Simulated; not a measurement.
# States layer by layer in TiSi₂N₄ monolayer

The density of states of TiSi₂N₄ monolayer, projected onto the atoms of each layer (PBE-D3(BJ), 60 × 60 k-points in the plane). Symbols along the top name the layers, the dashed line is the valence edge. The brightest or darkest 1 % of values share one colour.

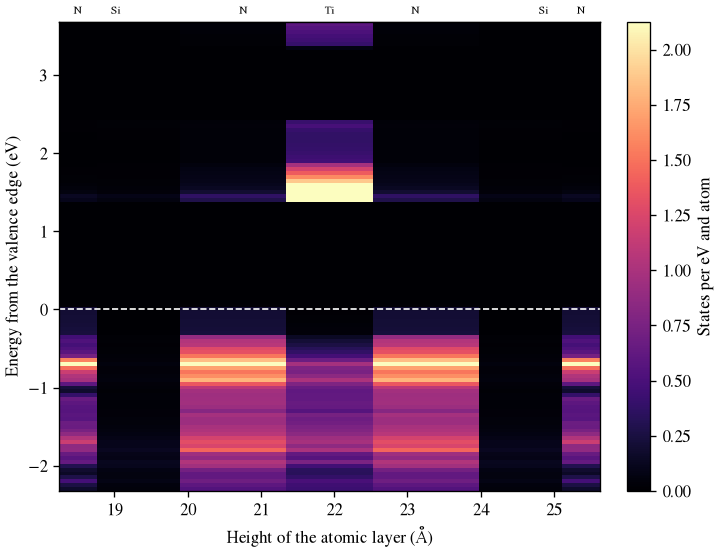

On this mesh of k-points the gap is 1.37 eV, and no layer has states in it. In the top 1 eV of the valence band the N layers at 20.8 and 23.1 Å have the most states per atom (1.05 per eV), in the lowest 1 eV of the conduction band the Ti layer at 21.9 Å (1.58). The sheet is a model: the run doesn't tell whether it can be made.

Unless a measurement is named, the values are calculated.

Measured cost: 52 s on 4 threads of Intel Xeon Platinum 8559C (Emerald Rapids), shared host (SCF, bands and DOS, PBE-D3(BJ), TiSi2N4, 7 atoms, k-mesh 60×60×1, cutoff 420 eV).
